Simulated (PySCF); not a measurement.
# GeN at other levels of theory

Starting from one script, swap the method and compare what comes out for GeN.

The runs use PySCF 2.14.0; each script names its method and basis.

2 further runs of the same task are left out: 2 that didn't finish.

**1. The starting structure**

GeN: 2 atoms, charge 0, spin multiplicity 2.

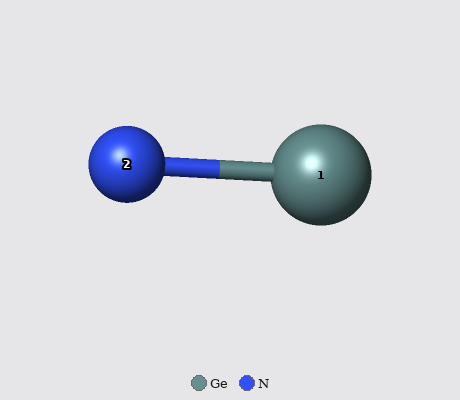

The starting geometry (germanium teal, nitrogen blue); atoms are numbered from 1 in the order of the file.

**2. Base script**

input.py reads:

```python
from pyscf import gto, scf

mol = gto.M(
    atom='Ge 0 0 0; N 0 0 2.087',
    basis='aug-cc-pvdz',
    charge=0,
    spin=1,
    verbose=4,
)
mf = scf.UHF(mol)
mf.kernel()
mf.analyze()
print('orbital energies (hartree):', [e[max(0, n-3):n+3].round(4) for e, n in zip(mf.mo_energy, mol.nelec)])
```

Launch:

```console
OMP_NUM_THREADS=1 python input.py
```

The log of this run is left out.

In short: E(SCF) = -2129.635394 Eh, ⟨S²⟩ = 0.799, μ = 4.63 D.

The bond length is a typed value, not an optimised one.

**3. CCSD(T)**

Run 1 changes step after the SCF: analyze → ccsd(t); frozen orbitals: none → 10.

input.py reads:

```python
from pyscf import gto, scf, cc

mol = gto.M(
    atom='Ge 0 0 0; N 0 0 2.087',
    basis='aug-cc-pvdz',
    charge=0,
    spin=1,
    verbose=4,
)
mf = scf.UHF(mol)
mf.kernel()
mycc = cc.CCSD(mf, frozen=10)
mycc.kernel()
mycc.ccsd_t()
mf.dip_moment()
print('orbital energies (hartree):', [e[max(0, n-3):n+3].round(4) for e, n in zip(mf.mo_energy, mol.nelec)])
```

Launch:

```console
OMP_NUM_THREADS=1 python input.py
```

Log:

```text
PySCF version 2.14.0

[INPUT] verbose = 4
[INPUT] num. atoms = 2
[INPUT] num. electrons = 39
[INPUT] charge = 0
[INPUT] spin (= nelec alpha-beta = 2S) = 1
[INPUT] symmetry False subgroup None
[INPUT] Mole.unit = angstrom
[INPUT] Symbol           X                Y                Z      unit          X                Y                Z       unit  Magmom
[INPUT]  1 Ge     0.000000000000   0.000000000000   0.000000000000 AA    0.000000000000   0.000000000000   0.000000000000 Bohr   0.0
[INPUT]  2 N      0.000000000000   0.000000000000   2.087000000000 AA    0.000000000000   0.000000000000   3.943858421967 Bohr   0.0

nuclear repulsion = 56.7971706976905
number of shells = 17
number of NR pGTOs = 121
number of NR cGTOs = 59
basis = aug-cc-pvdz
ecp = {}

******** <class 'pyscf.scf.uhf.UHF'> ********
method = UHF
initial guess = minao
damping factor = 0
level_shift factor = 0
DIIS = <class 'pyscf.scf.diis.CDIIS'>
diis_start_cycle = 1
diis_space = 8
diis_damp = 0
SCF conv_tol = 1e-09
SCF conv_tol_grad = None
SCF max_cycles = 50
direct_scf = True
direct_scf_tol = 1e-13
number electrons alpha = 20  beta = 19
Set gradient conv threshold to 3.16228e-05
init E= -2128.45776130856
[... the frontier-level lines of each cycle are left out ...]

cycle= 1 E= -2129.57236171704  delta_E= -1.11  |g|= 0.248  |ddm|= 0.941
cycle= 2 E= -2129.55878380135  delta_E= 0.0136  |g|= 0.335  |ddm|= 0.583
cycle= 3 E= -2129.6293933653  delta_E= -0.0706  |g|= 0.0398  |ddm|= 0.272
cycle= 4 E= -2129.63298140621  delta_E= -0.00359  |g|= 0.0269  |ddm|= 0.0806
cycle= 5 E= -2129.63603061707  delta_E= -0.00305  |g|= 0.0278  |ddm|= 0.0598
cycle= 6 E= -2129.63514967825  delta_E= 0.000881  |g|= 0.0266  |ddm|= 0.0164
cycle= 7 E= -2129.63242278819  delta_E= 0.00273  |g|= 0.02  |ddm|= 0.0913
cycle= 8 E= -2129.63375299027  delta_E= -0.00133  |g|= 0.0118  |ddm|= 0.0846
cycle= 9 E= -2129.63484328651  delta_E= -0.00109  |g|= 0.00937  |ddm|= 0.0818
cycle= 10 E= -2129.63479674376  delta_E= 4.65e-05  |g|= 0.00778  |ddm|= 0.0464
cycle= 11 E= -2129.63527350651  delta_E= -0.000477  |g|= 0.0036  |ddm|= 0.0625
cycle= 12 E= -2129.63534969628  delta_E= -7.62e-05  |g|= 0.0017  |ddm|= 0.0336
cycle= 13 E= -2129.63536421015  delta_E= -1.45e-05  |g|= 0.00135  |ddm|= 0.00636
cycle= 14 E= -2129.63537889861  delta_E= -1.47e-05  |g|= 0.00095  |ddm|= 0.00937
cycle= 15 E= -2129.6353916578  delta_E= -1.28e-05  |g|= 0.000477  |ddm|= 0.0134
cycle= 16 E= -2129.63539411842  delta_E= -2.46e-06  |g|= 0.000402  |ddm|= 0.00541
cycle= 17 E= -2129.63539438549  delta_E= -2.67e-07  |g|= 0.000406  |ddm|= 0.000456
cycle= 18 E= -2129.63539426572  delta_E= 1.2e-07  |g|= 0.000347  |ddm|= 0.000971
cycle= 19 E= -2129.6353939014  delta_E= 3.64e-07  |g|= 0.000105  |ddm|= 0.0026
cycle= 20 E= -2129.63539388619  delta_E= 1.52e-08  |g|= 1.42e-05  |ddm|= 0.000669
cycle= 21 E= -2129.63539388687  delta_E= -6.81e-10  |g|= 7.88e-06  |ddm|= 7.76e-05
Extra cycle  E= -2129.63539388705  delta_E= -1.79e-10  |g|= 6.4e-06  |ddm|= 1.5e-05
converged SCF energy = -2129.63539388705  <S^2> = 0.79886114  2S+1 = 2.0482784

******** <class 'pyscf.cc.uccsd.UCCSD'> ********
CC2 = 0
CCSD nocc = (np.int64(10), np.int64(9)), nmo = (49, 49)
frozen orbitals 10
max_cycle = 50
direct = 0
conv_tol = 1e-07
conv_tol_normt = 1e-06
diis_space = 6
diis_start_cycle = 0
diis_start_energy_diff = 1e+09
Init t2, MP2 energy = -0.264460127944281
Init E_corr(UCCSD) = -0.264460128018152
cycle = 1  E_corr(UCCSD) = -0.255261366412684  dE = 0.00919876161  norm(t1,t2) = 0.175508
cycle = 2  E_corr(UCCSD) = -0.278187137768303  dE = -0.0229257714  norm(t1,t2) = 0.0863994
cycle = 3  E_corr(UCCSD) = -0.276106165492073  dE = 0.00208097228  norm(t1,t2) = 0.076625
cycle = 4  E_corr(UCCSD) = -0.282149270006991  dE = -0.00604310451  norm(t1,t2) = 0.0375464
cycle = 5  E_corr(UCCSD) = -0.284779999791266  dE = -0.00263072978  norm(t1,t2) = 0.0180164
cycle = 6  E_corr(UCCSD) = -0.28406371068038  dE = 0.000716289111  norm(t1,t2) = 0.0112537
cycle = 7  E_corr(UCCSD) = -0.284737484726178  dE = -0.000673774046  norm(t1,t2) = 0.00629826
cycle = 8  E_corr(UCCSD) = -0.28480628541267  dE = -6.88006865e-05  norm(t1,t2) = 0.00378088
cycle = 9  E_corr(UCCSD) = -0.284842334606635  dE = -3.6049194e-05  norm(t1,t2) = 0.00251333
cycle = 10  E_corr(UCCSD) = -0.284887607769297  dE = -4.52731627e-05  norm(t1,t2) = 0.00158462
[... 6 lines of further cycles left out ...]
cycle = 17  E_corr(UCCSD) = -0.284905260048602  dE = -1.74839035e-06  norm(t1,t2) = 3.72733e-05
cycle = 18  E_corr(UCCSD) = -0.284906176452531  dE = -9.16403929e-07  norm(t1,t2) = 2.5832e-05
cycle = 19  E_corr(UCCSD) = -0.284905370068569  dE = 8.06383962e-07  norm(t1,t2) = 1.88458e-05
cycle = 20  E_corr(UCCSD) = -0.284904518318738  dE = 8.51749832e-07  norm(t1,t2) = 1.42304e-05
cycle = 21  E_corr(UCCSD) = -0.284903690921957  dE = 8.2739678e-07  norm(t1,t2) = 9.55142e-06
cycle = 22  E_corr(UCCSD) = -0.284903301827744  dE = 3.89094213e-07  norm(t1,t2) = 6.05307e-06
cycle = 23  E_corr(UCCSD) = -0.284903334178566  dE = -3.23508222e-08  norm(t1,t2) = 3.37113e-06
cycle = 24  E_corr(UCCSD) = -0.28490335848327  dE = -2.43047035e-08  norm(t1,t2) = 2.18683e-06
cycle = 25  E_corr(UCCSD) = -0.284903410220871  dE = -5.17376014e-08  norm(t1,t2) = 1.40806e-06
cycle = 26  E_corr(UCCSD) = -0.284903430802017  dE = -2.05811459e-08  norm(t1,t2) = 7.84781e-07
UCCSD converged
E(UCCSD) = -2129.920297317853  E_corr = -0.2849034308020172
UCCSD(T) correction = -0.0202048617508607
Dipole moment(X, Y, Z, Debye):  0.00000, -0.00000, -4.63209
orbital energies (hartree): [array([-0.4644, -0.3864, -0.3119, -0.0195, -0.0013,  0.042 ]), array([-0.5839, -0.3425, -0.3178, -0.0325,  0.0023,  0.0453])]
```

Run time: 22 s. Hardware: 1 thread of Arm Neoverse V2, shared host; peak memory 0.34 GiB.

Outcome: E(SCF) = -2129.635394 Eh (no change), E(CCSD) − E(SCF) = -0.28490 Eh, (T) = -0.02020 Eh, ⟨S²⟩ = 0.799, μ = 4.63 D (of the SCF density).

**4. ROHF**

Run 2 changes SCF type: UHF → ROHF.

input.py reads:

```python
from pyscf import gto, scf

mol = gto.M(
    atom='Ge 0 0 0; N 0 0 2.087',
    basis='aug-cc-pvdz',
    charge=0,
    spin=1,
    verbose=4,
)
mf = scf.ROHF(mol)
mf.kernel()
mf.analyze()
print('orbital energies (hartree):', mf.mo_energy[..., max(0, mol.nelec[1]-3):mol.nelec[0]+3].round(4))
```

Launch:

```console
OMP_NUM_THREADS=1 python input.py
```

Log:

```text
PySCF version 2.14.0

[INPUT] verbose = 4
[INPUT] num. atoms = 2
[INPUT] num. electrons = 39
[INPUT] charge = 0
[INPUT] spin (= nelec alpha-beta = 2S) = 1
[INPUT] symmetry False subgroup None
[INPUT] Mole.unit = angstrom
[INPUT] Symbol           X                Y                Z      unit          X                Y                Z       unit  Magmom
[INPUT]  1 Ge     0.000000000000   0.000000000000   0.000000000000 AA    0.000000000000   0.000000000000   0.000000000000 Bohr   0.0
[INPUT]  2 N      0.000000000000   0.000000000000   2.087000000000 AA    0.000000000000   0.000000000000   3.943858421967 Bohr   0.0

nuclear repulsion = 56.7971706976905
number of shells = 17
number of NR pGTOs = 121
number of NR cGTOs = 59
basis = aug-cc-pvdz
ecp = {}

******** <class 'pyscf.scf.rohf.ROHF'> ********
method = ROHF
initial guess = minao
damping factor = 0
level_shift factor = 0
DIIS = <class 'pyscf.scf.diis.CDIIS'>
diis_start_cycle = 1
diis_space = 8
diis_damp = 0
SCF conv_tol = 1e-09
SCF conv_tol_grad = None
SCF max_cycles = 50
direct_scf = True
direct_scf_tol = 1e-13
num. doubly occ = 19  num. singly occ = 1
Set gradient conv threshold to 3.16228e-05
init E= -2128.45776130856
  HOMO = -0.213509688853318  LUMO = -0.028706532994236  gap/eV = 5.02875
cycle= 1 E= -2129.57236171704  delta_E= -1.11  |g|= 0.331  |ddm|= 0.941
  HOMO = -0.0843469212853485  LUMO = -0.027015549907444  gap/eV = 1.56007
cycle= 2 E= -2129.4375576495  delta_E= 0.135  |g|= 0.692  |ddm|= 0.738
  HOMO = -0.144748675050617  LUMO = -0.0217085511791186  gap/eV = 3.34809
cycle= 3 E= -2129.62086076637  delta_E= -0.183  |g|= 0.0476  |ddm|= 0.453
  HOMO = -0.148678686012912  LUMO = -0.00582722191512319  gap/eV = 3.88719
cycle= 4 E= -2129.6245003455  delta_E= -0.00364  |g|= 0.0509  |ddm|= 0.112
  HOMO = -0.146565894350041  LUMO = -0.00623979882547943  gap/eV = 3.81847
cycle= 5 E= -2129.62711504626  delta_E= -0.00261  |g|= 0.0436  |ddm|= 0.0725
  HOMO = -0.140917797597704  LUMO = -0.00512305093459586  gap/eV = 3.69516
cycle= 6 E= -2129.62974065867  delta_E= -0.00263  |g|= 0.0292  |ddm|= 0.0772
  HOMO = -0.140838362654039  LUMO = -0.00876337871418853  gap/eV = 3.59394
cycle= 7 E= -2129.63157618008  delta_E= -0.00184  |g|= 0.00825  |ddm|= 0.109
  HOMO = -0.140820253013477  LUMO = -0.00592290421027064  gap/eV = 3.67074
cycle= 8 E= -2129.63121704233  delta_E= 0.000359  |g|= 0.00897  |ddm|= 0.0594
  HOMO = -0.143175478867501  LUMO = -0.00560843589338145  gap/eV = 3.74339
cycle= 9 E= -2129.63165125851  delta_E= -0.000434  |g|= 0.00586  |ddm|= 0.0326
  HOMO = -0.143196611512846  LUMO = -0.00731561834928529  gap/eV = 3.69751
cycle= 10 E= -2129.63176753448  delta_E= -0.000116  |g|= 0.00406  |ddm|= 0.0188
  HOMO = -0.144170253295222  LUMO = -0.00896815314569466  gap/eV = 3.67904
cycle= 11 E= -2129.63187206287  delta_E= -0.000105  |g|= 0.00277  |ddm|= 0.0353
  HOMO = -0.145104543819395  LUMO = -0.00807060564007678  gap/eV = 3.72888
cycle= 12 E= -2129.63189074468  delta_E= -1.87e-05  |g|= 0.000626  |ddm|= 0.0149
  HOMO = -0.145283946317774  LUMO = -0.00811578059195606  gap/eV = 3.73254
cycle= 13 E= -2129.63189175974  delta_E= -1.02e-06  |g|= 0.000553  |ddm|= 0.00255
  HOMO = -0.145318543369553  LUMO = -0.00838280243991818  gap/eV = 3.72621
cycle= 14 E= -2129.63189296446  delta_E= -1.2e-06  |g|= 0.000183  |ddm|= 0.00399
  HOMO = -0.145321152329289  LUMO = -0.00829414430812614  gap/eV = 3.72869
cycle= 15 E= -2129.63189312521  delta_E= -1.61e-07  |g|= 1.59e-05  |ddm|= 0.00107
  HOMO = -0.145319764024923  LUMO = -0.0083014557490384  gap/eV = 3.72846
cycle= 16 E= -2129.63189312592  delta_E= -7.14e-10  |g|= 2.64e-06  |ddm|= 6.65e-05
  HOMO = -0.145320362907762  LUMO = -0.0083009683473052  gap/eV = 3.72849
Extra cycle  E= -2129.63189312593  delta_E= -2.27e-12  |g|= 3.26e-06  |ddm|= 9.31e-06
converged SCF energy = -2129.63189312593
**** SCF Summaries ****
Total Energy =                       -2129.631893125926581
Nuclear Repulsion Energy =              56.797170697690461
One-electron Energy =                -3080.203201713574344
Two-electron Energy =                  893.774137889957501
Two-electron Coulomb Energy =          977.574596338066954
DFT Exchange-Correlation Energy =      -83.800458448109453
HOMO-LUMO gap [eV] =                     3.728487637611277
**** MO energy ****
                Roothaan           | alpha              | beta
MO #1   energy= -405.368146049279  | -405.368185518051  | -405.368106580506  occ= 2
MO #2   energy= -52.2662987392176  | -52.2663477283768  | -52.2662497500583  occ= 2
MO #3   energy= -46.3549581435626  | -46.3551132862408  | -46.3548030008843  occ= 2
MO #4   energy= -46.3542129721     | -46.3542309974683  | -46.3541949467316  occ= 2
MO #5   energy= -46.3529443610344  | -46.3529858005664  | -46.3529029215026  occ= 2
MO #6   energy= -15.6030810321325  | -15.6147916611047  | -15.5913704031603  occ= 2
MO #7   energy= -7.27825791990424  | -7.27839048186833  | -7.27812535794015  occ= 2
MO #8   energy= -5.25328755622128  | -5.25366006080776  | -5.25291505163452  occ= 2
MO #9   energy= -5.24908619502474  | -5.24913074850427  | -5.24904164154522  occ= 2
MO #10  energy= -5.24329872759359  | -5.24338920517097  | -5.24320825001626  occ= 2
MO #11  energy= -1.7202440116662   | -1.72041188455725  | -1.72007613877516  occ= 2
MO #12  energy= -1.71945837726697  | -1.71960715377839  | -1.71930960075554  occ= 2
MO #13  energy= -1.71305478771522  | -1.71348075344975  | -1.71262882193142  occ= 2
MO #14  energy= -1.70827288488216  | -1.70836882315344  | -1.70817694661089  occ= 2
MO #15  energy= -1.70807121142426  | -1.70811929071895  | -1.70802313212958  occ= 2
MO #16  energy= -0.938533477681152 | -0.995563569424115 | -0.881503385938185 occ= 2
MO #17  energy= -0.592212126094965 | -0.599652978657563 | -0.584771273532356 occ= 2
MO #18  energy= -0.363076271367901 | -0.373185039823818 | -0.352967502911991 occ= 2
MO #19  energy= -0.314798390396576 | -0.325168205661149 | -0.304428575132001 occ= 2
MO #20  energy= -0.145320362907762 | -0.452316251351262 | 0.161676609484212  occ= 1
MO #21  energy= -0.0083009683473052 | -0.0183131435374001 | 0.0017101352482757 occ= 0
MO #22  energy= -0.000255983733256304 | -0.00386994919061386 | 0.00335798172410703 occ= 0
MO #23  energy= 0.0432318486429675 | 0.0424135531912914 | 0.0440501440946108 occ= 0
MO #24  energy= 0.0656495061136493 | 0.0647995091802853 | 0.0664995030470581 occ= 0
MO #25  energy= 0.0750466537931474 | 0.0730452717387944 | 0.077047942553811  occ= 0
MO #26  energy= 0.0759087338693916 | 0.0755046384441105 | 0.0763128292946485 occ= 0
MO #27  energy= 0.14628123392396   | 0.142847962200415  | 0.149714505647496  occ= 0
MO #28  energy= 0.187354693531543  | 0.185989112808752  | 0.188720274254324  occ= 0
MO #29  energy= 0.193138790123047  | 0.191961388904786  | 0.194316191341304  occ= 0
MO #30  energy= 0.19407265177532   | 0.193140119884314  | 0.195005183666321  occ= 0
MO #31  energy= 0.220139296042968  | 0.207977195372214  | 0.232301507359071  occ= 0
MO #32  energy= 0.233530554216106  | 0.23151403674675   | 0.235547071685434  occ= 0
MO #33  energy= 0.260638085460287  | 0.257252060709575  | 0.264024061489716  occ= 0
MO #34  energy= 0.266743641022681  | 0.265975332830358  | 0.267511949215002  occ= 0
MO #35  energy= 0.308586535096957  | 0.304158383759256  | 0.313014686434681  occ= 0
MO #36  energy= 0.343840731783191  | 0.341002393317867  | 0.346679070248585  occ= 0
MO #37  energy= 0.512726599782679  | 0.511240235380626  | 0.514212964724064  occ= 0
MO #38  energy= 0.518551607654185  | 0.517622653549683  | 0.519480561758708  occ= 0
MO #39  energy= 0.519977232914797  | 0.519747196504573  | 0.52020726932498   occ= 0
MO #40  energy= 0.649530980334818  | 0.645719125935961  | 0.65334283473371   occ= 0
MO #41  energy= 0.689689692919835  | 0.686674904928918  | 0.692704480910742  occ= 0
MO #42  energy= 0.689733725456091  | 0.686767823098912  | 0.692699627813268  occ= 0
MO #43  energy= 0.700488502974595  | 0.689732800280894  | 0.711244225281561  occ= 0
MO #44  energy= 0.707293396347739  | 0.705814325217335  | 0.708772467478146  occ= 0
MO #45  energy= 0.755897208103888  | 0.741223728001251  | 0.770570688206532  occ= 0
MO #46  energy= 0.755916924770479  | 0.7412464536632    | 0.770587395877747  occ= 0
MO #47  energy= 0.853075989196009  | 0.849511345016098  | 0.856640633375934  occ= 0
MO #48  energy= 0.928886329450014  | 0.916151125146526  | 0.941621523937449  occ= 0
MO #49  energy= 0.939825394981064  | 0.937810370751895  | 0.94184041921023   occ= 0
MO #50  energy= 1.00019383227024   | 0.995059658940081  | 1.0053280056004    occ= 0
MO #51  energy= 1.22025029997076   | 1.165831638697     | 1.27466896954159   occ= 0
MO #52  energy= 1.23662869103792   | 1.22977427487559   | 1.24348310720019   occ= 0
MO #53  energy= 1.41093108206149   | 1.4007469399147    | 1.42111522420831   occ= 0
MO #54  energy= 1.90328789410299   | 1.89152910334547   | 1.91504668486055   occ= 0
MO #55  energy= 2.55483430482996   | 2.51704607936554   | 2.59262253029439   occ= 0
MO #56  energy= 2.55515780520107   | 2.51934119582818   | 2.59097441457395   occ= 0
MO #57  energy= 2.62072695755974   | 2.58596125130943   | 2.65549266414254   occ= 0
MO #58  energy= 2.63190546901659   | 2.62650783158393   | 2.63730310644925   occ= 0
MO #59  energy= 2.64386974414092   | 2.63081249696569   | 2.65692699131617   occ= 0
 ** Mulliken pop on meta-lowdin orthogonal AOs  **
 ** Mulliken pop  **
pop of  0 Ge 1s           2.00000
pop of  0 Ge 2s           1.99999
pop of  0 Ge 3s           1.99981
pop of  0 Ge 4s           1.85901
pop of  0 Ge 5s           0.00582
pop of  0 Ge 6s           0.00123
pop of  0 Ge 2px          2.00000
pop of  0 Ge 2py          2.00000
pop of  0 Ge 2pz          2.00000
pop of  0 Ge 3px          1.99994
pop of  0 Ge 3py          1.99994
pop of  0 Ge 3pz          1.99998
pop of  0 Ge 4px          0.37993
pop of  0 Ge 4py          0.33729
pop of  0 Ge 4pz          0.86309
pop of  0 Ge 5px          0.00133
pop of  0 Ge 5py          0.00115
pop of  0 Ge 5pz          0.00336
pop of  0 Ge 6px          0.00027
pop of  0 Ge 6py          0.00024
pop of  0 Ge 6pz          0.00186
pop of  0 Ge 3dxy         1.99992
pop of  0 Ge 3dyz         1.99988
pop of  0 Ge 3dz^2        1.99965
pop of  0 Ge 3dxz         1.99987
pop of  0 Ge 3dx2-y2      1.99992
pop of  0 Ge 4dxy         0.00008
pop of  0 Ge 4dyz         0.00299
pop of  0 Ge 4dz^2        0.00462
pop of  0 Ge 4dxz         0.00324
pop of  0 Ge 4dx2-y2      0.00007
pop of  0 Ge 5dxy         0.00005
pop of  0 Ge 5dyz         0.00873
pop of  0 Ge 5dz^2        0.00138
pop of  0 Ge 5dxz         0.00962
pop of  0 Ge 5dx2-y2      0.00001
pop of  1 N 1s            1.99999
pop of  1 N 2s            1.88049
pop of  1 N 3s            0.00965
pop of  1 N 4s            0.00384
pop of  1 N 2px           1.11885
pop of  1 N 2py           1.09305
pop of  1 N 2pz           1.35309
pop of  1 N 3px           0.01899
pop of  1 N 3py           0.01729
pop of  1 N 3pz           0.00835
pop of  1 N 4px           0.00123
pop of  1 N 4py           0.00107
pop of  1 N 4pz           0.00044
pop of  1 N 3dxy          0.00002
pop of  1 N 3dyz          0.00199
pop of  1 N 3dz^2         0.00348
pop of  1 N 3dxz          0.00210
pop of  1 N 3dx2-y2       0.00000
pop of  1 N 4dxy          0.00002
pop of  1 N 4dyz          0.00050
pop of  1 N 4dz^2         0.00080
pop of  1 N 4dxz          0.00052
pop of  1 N 4dx2-y2       0.00000
 ** Mulliken atomic charges  **
charge of    0Ge =      0.51574
charge of    1N =     -0.51574
Dipole moment(X, Y, Z, Debye): -0.00000,  0.00000, -4.73267
orbital energies (hartree): [-5.922e-01 -3.631e-01 -3.148e-01 -1.453e-01 -8.300e-03 -3.000e-04
  4.320e-02]
```

Run time: 1.2 s. Hardware: 1 thread of Arm Neoverse V2, shared host.

Result: E(SCF) = -2129.631893 Eh (+0.0953 eV from the base), μ = 4.73 D.

(Part 1 of 2 ends here.)
